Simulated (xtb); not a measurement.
Al₂F₆: geometry relaxation (part 1 of 3)

- system: Al₂F₆
- method: GFN2-xTB (xtb 6.7.1)

The geometry comes from this level: GFN2-xTB.

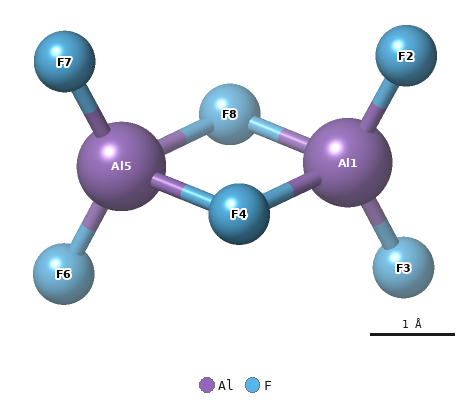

*The starting structure (ball-and-stick view, seen at a tilt; atoms are numbered from 1 in the order of the input). Sticks mark near contacts.*

Bond lengths as drawn: Al–F 1.62 to 1.79 Å.

**Key numbers**

```json
{"quantity": "outcome", "value": "converged"}
{"quantity": "electrons treated", "value": "48"}
{"quantity": "total energy", "value": "−31.067654 hartree"}
{"quantity": "dispersion energy", "value": "−0.004383 hartree"}
{"quantity": "basis functions", "value": "44"}
{"quantity": "HOMO", "value": "−14.55 eV"}
{"quantity": "LUMO", "value": "−6.03 eV"}
{"quantity": "zero-point energy", "value": "0.015833 hartree"}
{"quantity": "dipole moment", "value": "0.00 D"}
{"quantity": "wavenumbers, lowest and highest", "value": "45 and 955 cm⁻¹"}
{"quantity": "hardware", "value": "1 thread of Intel Xeon @ 2.50GHz (Skylake/Cascade Lake), 192 GiB of memory available, shared host"}
{"quantity": "wall time", "value": "0.99 s"}
{"quantity": "peak memory", "value": "0.071 GiB"}
```

**Input (input.xyz)**
```
8

Al    -0.045370    -0.702940    -1.155620
F     -0.368360     0.171760    -2.483330
F      0.222680    -2.294250    -0.991950
F      1.147810     0.186170    -0.161400
Al     0.045300     0.702950     1.154900
F      0.377480    -0.178870     2.474790
F     -0.230460     2.294370     1.004890
F     -1.149080    -0.179180     0.157730
```

Run as:
```bash
xtb --ohess vtight --gfn2 -- input.xyz | tee out.txt
```

**Output**
```
* xtb version 6.7.1
   ID    Z sym.   atoms
    1   13 Al     1, 5
    2    9 F      2-4, 6-8

           -------------------------------------------------
          |                Calculation Setup                |
           -------------------------------------------------

          program call               : xtb --ohess vtight --gfn2 -- input.xyz
          coordinate file            : input.xyz
          omp threads                :                     1

           -------------------------------------------------
          |                 G F N 2 - x T B                 |
           -------------------------------------------------

      * Hamiltonian:
        H0-scaling (s, p, d)           1.850000    2.230000    2.230000
        zeta-weighting                 0.500000
      * Dispersion:
        s8                             2.700000
        a1                             0.520000
        a2                             5.000000
        s9                             5.000000
      * Repulsion:
        kExp                           1.500000    1.000000
        rExp                           1.000000
      * Coulomb:
        alpha                          2.000000
        third order                    shell-resolved
        anisotropic                    true
        a3                             3.000000
        a5                             4.000000
        cn-shift                       1.200000
        cn-exp                         4.000000
        max-rad                        5.000000

          ...................................................
          :                      SETUP                      :
          :.................................................:
          :  # basis functions                  44          :
          :  # atomic orbitals                  42          :
          :  # shells                           18          :
          :  # electrons                        48          :
          :  max. iterations                   250          :
          :  Hamiltonian                  GFN2-xTB          :
          :  restarted?                      false          :
          :  GBSA solvation                  false          :
          :  PC potential                    false          :
          :  electronic temp.          300.0000000     K    :
          :  accuracy                    1.0000000          :
          :  -> integral cutoff          0.2500000E+02      :
          :  -> integral neglect         0.1000000E-07      :
          :  -> SCF convergence          0.1000000E-05 Eh   :
          :  -> wf. convergence          0.1000000E-03 e    :
          :  Broyden damping             0.4000000          :
          :  net charge                          0          :
          :  unpaired electrons                  0          :
          ...................................................

 iter      E             dE          RMSdq      gap      omega  full diag
   1    -31.0352038 -0.310352E+02  0.171E+01    9.70       0.0  T
   2    -31.1234104 -0.882066E-01  0.103E+01    9.07       1.0  T
   3    -31.1269877 -0.357730E-02  0.405E+00    7.77       1.0  T
   4    -31.1443514 -0.173637E-01  0.262E+00    8.10       1.0  T
   5    -31.1528547 -0.850329E-02  0.761E-01    8.47       1.0  T
   6    -31.1526761  0.178593E-03  0.323E-01    8.44       1.0  T
   7    -31.1527532 -0.770988E-04  0.291E-01    8.60       1.0  T
   8    -31.1529551 -0.201960E-03  0.262E-02    8.53       1.4  T
   9    -31.1529553 -0.200414E-06  0.120E-02    8.53       3.0  T
  10    -31.1529558 -0.468777E-06  0.696E-03    8.53       5.1  T
  11    -31.1529559 -0.691111E-07  0.891E-04    8.53      39.7  T
  12    -31.1529559 -0.255714E-09  0.530E-04    8.53      66.7  T

   *** convergence criteria satisfied after 12 iterations ***

         #    Occupation            Energy/Eh            Energy/eV
      -------------------------------------------------------------
         1        2.0000           -0.9051991             -24.6317
       ...           ...                  ...                  ...
        18        2.0000           -0.5438665             -14.7994
        19        2.0000           -0.5431772             -14.7806
        20        2.0000           -0.5413274             -14.7303
        21        2.0000           -0.5402779             -14.7017
        22        2.0000           -0.5397317             -14.6868
        23        2.0000           -0.5364139             -14.5966
        24        2.0000           -0.5346703             -14.5491 (HOMO)
        25                         -0.2212911              -6.0216 (LUMO)
        26                         -0.2164287              -5.8893
        27                         -0.1365137              -3.7147
        28                         -0.1310089              -3.5649
        29                         -0.1258009              -3.4232
       ...                                ...                  ...
        42                          1.3802799              37.5593
      -------------------------------------------------------------
                  HL-Gap            0.3133793 Eh            8.5275 eV
             Fermi-level           -0.3779807 Eh          -10.2854 eV

 SCC (total)                   0 d,  0 h,  0 min,  0.022 sec
 SCC setup                      ...        0 min,  0.000 sec (  0.676%)
 Dispersion                     ...        0 min,  0.000 sec (  0.187%)
 classical contributions        ...        0 min,  0.000 sec (  0.083%)
 integral evaluation            ...        0 min,  0.004 sec ( 16.613%)
 iterations                     ...        0 min,  0.012 sec ( 52.609%)
 molecular gradient             ...        0 min,  0.006 sec ( 28.806%)
 printout                       ...        0 min,  0.000 sec (  0.940%)

         :::::::::::::::::::::::::::::::::::::::::::::::::::::
         ::                     SUMMARY                     ::
         :::::::::::::::::::::::::::::::::::::::::::::::::::::
         :: total energy             -31.067650508186 Eh    ::
         :: gradient norm              0.000797730171 Eh/a0 ::
         :: HOMO-LUMO gap              8.527483646757 eV    ::
         ::.................................................::
         :: SCC energy               -31.152953037148 Eh    ::
         :: -> isotropic ES            0.161019971947 Eh    ::
         :: -> anisotropic ES          0.003392382733 Eh    ::
         :: -> anisotropic XC         -0.002670730419 Eh    ::
         :: -> dispersion             -0.004383103815 Eh    ::
         :: repulsion energy           0.085302528962 Eh    ::
         :: add. restraining           0.000000000000 Eh    ::
         :: total charge              -0.000000000000 e     ::
         :::::::::::::::::::::::::::::::::::::::::::::::::::::

      -----------------------------------------------------------
     |                   =====================                   |
     |                        A N C O P T                        |
     |                   =====================                   |
     |               Approximate Normal Coordinate               |
     |                Rational Function Optimizer                |
      -----------------------------------------------------------
      -----------------------------------------------------------
     |                   =====================                   |
     |                        A N C O P T                        |
     |                   =====================                   |
     |               Approximate Normal Coordinate               |
     |                Rational Function Optimizer                |
      -----------------------------------------------------------

          ...................................................
          :                      SETUP                      :
          :.................................................:
          :   optimization level         verytight          :
          :   max. optcycles                   200          :
          :   ANC micro-cycles                  20          :
          :   degrees of freedom                18          :
          :.................................................:
          :   RF solver                   davidson          :
          :   write xtbopt.log                true          :
          :   linear?                        false          :
          :   energy convergence         0.1000000E-06 Eh   :
          :   grad. convergence          0.2000000E-03 Eh/α :
          :   maxmium RF displ.          1.0000000          :
          :   Hlow (freq-cutoff)         0.1000000E-01      :
          :   Hmax (freq-cutoff)         5.0000000          :
          :   S6 in model hess.         20.0000000          :
          ...................................................

generating ANC from exact Hessian ...
Using Lindh-Hessian (1995)
 Shifting diagonal of input Hessian by    3.2560438326661723E-003
 Lowest  eigenvalues of input Hessian
    0.000000    0.000000    0.000000    0.000000    0.000000    0.000000
    0.010000    0.030724    0.054144    0.059251    0.090564    0.101927
    0.118489    0.171326    0.197154    0.215586    0.599318    0.648207
 Highest eigenvalues
    0.839907    0.858545    1.419075    1.462820    2.044361    2.047360

........................................................................
.............................. CYCLE    1 ..............................
........................................................................

 iter      E             dE          RMSdq      gap      omega  full diag
   1    -31.1529559 -0.311530E+02  0.221E-04    8.53       0.0  T
   2    -31.1529559 -0.941824E-10  0.788E-05    8.53     448.6  T
   3    -31.1529559 -0.279954E-11  0.234E-05    8.53    1514.0  T
     SCC iter.                  ...        0 min,  0.003 sec
     gradient                   ...        0 min,  0.006 sec
 * total energy  :   -31.0676505 Eh     change       -0.2343974E-09 Eh
   gradient norm :     0.0007975 Eh/α   predicted     0.0000000E+00 (-100.00%)
   displ. norm   :     0.0066544 α      lambda       -0.1024726E-05
   maximum displ.:     0.0053872 α      in ANC's #1, #2, #6, ...

........................................................................
.............................. CYCLE    2 ..............................
........................................................................

 iter      E             dE          RMSdq      gap      omega  full diag
   1    -31.1529068 -0.311529E+02  0.282E-02    8.52       0.0  T
   2    -31.1529068 -0.467387E-07  0.212E-02    8.52       1.7  T
   3    -31.1529068  0.350999E-08  0.354E-03    8.53      10.0  T
   4    -31.1529068 -0.766820E-08  0.126E-03    8.52      28.1  T
   5    -31.1529068 -0.527915E-09  0.321E-04    8.52     110.0  T
   6    -31.1529068 -0.947153E-11  0.643E-05    8.52     550.2  T
     SCC iter.                  ...        0 min,  0.005 sec
     gradient                   ...        0 min,  0.006 sec
 * total energy  :   -31.0676518 Eh     change       -0.1291137E-05 Eh
   gradient norm :     0.0005398 Eh/α   predicted    -0.5128478E-06 ( -60.28%)
   displ. norm   :     0.0166272 α      lambda       -0.1812260E-05
   maximum displ.:     0.0130861 α      in ANC's #1, #2, #6, ...

........................................................................
.............................. CYCLE    3 ..............................
........................................................................

 iter      E             dE          RMSdq      gap      omega  full diag
   1    -31.1528092 -0.311528E+02  0.731E-02    8.52       0.0  T
   2    -31.1528094 -0.193951E-06  0.529E-02    8.52       1.0  T
   3    -31.1528094  0.247253E-07  0.775E-03    8.52       4.6  T
   4    -31.1528094 -0.458464E-07  0.230E-03    8.52      15.4  T
   5    -31.1528094 -0.178074E-08  0.659E-04    8.52      53.6  T
   6    -31.1528094 -0.381739E-10  0.154E-04    8.52     230.1  T
     SCC iter.                  ...        0 min,  0.005 sec
     gradient                   ...        0 min,  0.006 sec
 * total energy  :   -31.0676534 Eh     change       -0.1603066E-05 Eh
   gradient norm :     0.0004017 Eh/α   predicted    -0.9053035E-06 ( -43.53%)
   displ. norm   :     0.0057637 α      lambda       -0.2721015E-06
   maximum displ.:     0.0043958 α      in ANC's #1, #2, #14, ...
```
